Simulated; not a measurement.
# Si5Pb11C4: random occupations of a lattice

The task, for Si5Pb11C4: see how the arrangement of the elements on one lattice changes energy, volume and gap.

Method: DFT PBE, scalar-relativistic, plane waves, PAW.

## 1. The structure to begin with

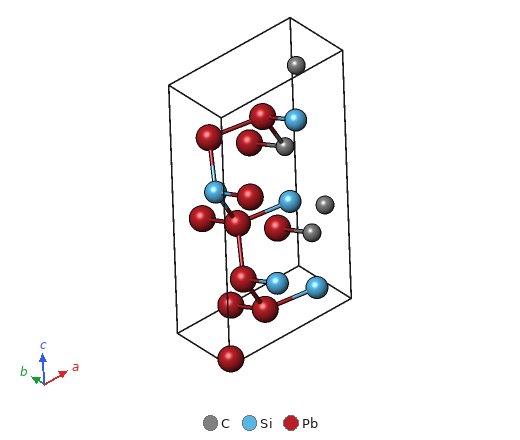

The starting structure, seen slightly off an axis (carbon grey, silicon blue, lead red). Each atom of the cell is drawn once.

The sites of an ideal diamond lattice, at a guessed lattice constant, take 4 C, 5 Si, 11 Pb (sublattices apart by semicolons), with a shake of 0.02 Å. Warren-Cowley parameters of the first shell (negative: unlike neighbours preferred): C-Pb -0.14, C-Si -0.50, Pb-Si -0.27. In a cell this small the draw can fall short of the order aimed at.

Its coordinates follow in the input file.

## 2. Relaxation without symmetry, coarse mesh

Cell and atoms move without symmetry, on a coarse mesh with loose thresholds.

Input file input.yaml:

```yaml
crystal:
  lattice:
    - [2.9601903, 2.9601903, 5.9203806]
    - [-2.9601903, -2.9601903, 5.9203806]
    - [8.8805709, -5.9203806, 2.9601903]
  atoms:
    - { symbol: C, position: [0.8017732939, 0.9969035594, 0.4029465662] }
    - { symbol: C, position: [0.7038712412, 0.5012206366, 0.5983413387] }
    - { symbol: C, position: [0.8967201456, 0.4998732142, 0.1986192532] }
    - { symbol: C, position: [0.9740456346, 0.8782066318, 0.8024849708] }
    - { symbol: Si, position: [0.5933714771, 0.0073215307, 0.8005485454] }
    - { symbol: Si, position: [0.3966333848, 0.001780563, 0.1972215134] }
    - { symbol: Si, position: [0.6765119255, 0.3746353161, 0.4016673469] }
    - { symbol: Si, position: [0.0760558545, 0.3712139344, 0.6031585727] }
    - { symbol: Si, position: [0.8703557375, 0.3772641137, 0.0015298826] }
    - { symbol: Pb, position: [0.1996942642, 0.9970032134, 0.5989867411] }
    - { symbol: Pb, position: [0.0949964563, 0.5043646011, 0.7998018813] }
    - { symbol: Pb, position: [0.9983120274, 0.0001775861, 0.0013563768] }
    - { symbol: Pb, position: [0.2987663423, 0.5047396395, 0.3983894695] }
    - { symbol: Pb, position: [0.4973346119, 0.5000705401, 0.9991932729] }
    - { symbol: Pb, position: [0.5743807005, 0.8795367251, 0.5992173239] }
    - { symbol: Pb, position: [0.4774844466, 0.3704097624, 0.798433987] }
    - { symbol: Pb, position: [0.3751247714, 0.873924049, 0.999867639] }
    - { symbol: Pb, position: [0.7759783213, 0.8769966088, 0.2007204529] }
    - { symbol: Pb, position: [0.1720123895, 0.8800864192, 0.4030227132] }
    - { symbol: Pb, position: [0.276081512, 0.3727731084, 0.1978203234] }
  symmetry: { detect: false }
basis:
  ecutwfc: 420
kpoints:
  mp_grid: { grid: [2, 2, 2], shift: [0.5, 0.5, 0.5] }
hamiltonian:
  xc: pbe
scf:
  occupations: { method: gaussian, width: 0.1 }
  lower_state_search: "off"
output:
  forces: true
  stress: true
  eigenvalues: true
relax:
  adjacent_minimum: "off"
  f_tol: 0.04
  max_steps: 50
  cell: { stress_tol: 0.3 }
```

Started as:

```bash
dft run input.yaml --threads 4 --pin off --max-ram 9216MiB --backend cpu --events-out ev --progress --plain --runs-dir out
```

Log (excerpt; [...] marks lines left out):

```text
Warning: RAYON_NUM_THREADS=4 ignored (pool sized by the plan → 4); use --threads N
[...]
Pseudopotentials: kind: paw
Pseudopotential: C, paw, valence charge 4, recommended cutoff 420 eV (normal), C.paw
Pseudopotential: Si, paw, valence charge 4, recommended cutoff 420 eV (normal), Si.paw
Pseudopotential: Pb, paw, valence charge 14, recommended cutoff 420 eV (normal), Pb.paw
Functional definition: PBE
[...]
Crystal: 20 atoms, lattice volume = 518.787 Å³
Basis set: ecut = 420 eV, 10097 PW (Γ), exchange–correlation on 100×100×150 points (8 copies of the dense FFT grid, shifted against one another)
Bands: 115, of which v1, the nominal top of the filled ones, is band 95 counted from 1 (94 counted from 0)
[...]
relax step  22: F+E_penalty+E_count = -135140.70250742 eV  Δ(F+E_penalty+E_count) = -6.838e-2 eV  max|allowed force component| = 2.488e-1 eV/Å  Δτ_max = 0.1945 Å  P = -0.158 GPa  Ω = 505.463 Å³  energy of the carried Pulay correction = +4.560e-3 eV  (8 SCF iters, dr2 threshold 2.00e-6 eV, accepted)
[...]
relax step  27: F+E_penalty+E_count = -135140.89004987 eV  Δ(F+E_penalty+E_count) = -3.585e-2 eV  max|allowed force component| = 7.916e-2 eV/Å  Δτ_max = 0.0873 Å  P = +0.009 GPa  Ω = 501.974 Å³  energy of the carried Pulay correction = +5.773e-3 eV  (6 SCF iters, dr2 threshold 2.00e-6 eV, accepted)
relax step  28: F+E_penalty+E_count = -135140.87971117 eV  Δ(F+E_penalty+E_count) = +1.034e-2 eV  max|allowed force component| = 2.549e-1 eV/Å  Δτ_max = 0.0827 Å  P = -0.059 GPa  Ω = 502.344 Å³  energy of the carried Pulay correction = +5.644e-3 eV  (6 SCF iters, dr2 threshold 3.92e-7 eV, [...]
```

[end of part 1 of 4]

Wall time of the runs with 20 atoms in the input, where recorded: PBE single point (2 runs), 91 to 99 s each; PBE cell relaxation (2 runs), 3.9 to 6.6 min each. They ran on 4 threads of Arm Neoverse V2. Each time covers all that its run computed. The hosts were shared with other jobs. The program was a development build.
